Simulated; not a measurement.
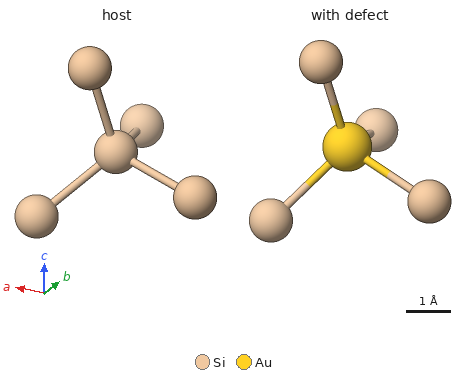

Left: perfect Si. Right: the same region with one point defect, after relaxing the atoms in a supercell of 64 sites. A ball-and-stick model of the atoms within 3.3 Å of one point, seen from a free direction.

Method: DFT, HSE06, PAW, plane waves. (plane-wave cutoff 420 eV; k-point mesh 1 × 1 × 1; mesh shifted by (0.25, 0.25, 0.25); no spin polarisation) Fermi-Dirac smearing of 0.01 eV. A uniform background neutralises the charged cell. The axes drawn are those of the host's conventional cell.

> Which defect is it?

A silicon atom is replaced by gold.

The charge state of the cell is +1.

> What does the relaxation do around it?

In the host the Si atom has 4 Si at 2.35 Å; the Au atom ends with 4 Si at 2.38 to 2.45 Å. Of the host's atoms, a silicon atom moves furthest from its site, by 0.18 Å. The Au atom itself moves 0.15 Å from where it was put.

Limits of the set-up: the cell is charged, on a uniform background, and energies carry no finite-size correction.

Time and hardware: the HSE06 relaxation behind this (64 atoms in its input) needed 29 s of wall time on one NVIDIA GB300 GPU, with 8 threads of Arm Neoverse V2. The machine was shared, and the program was a development build.
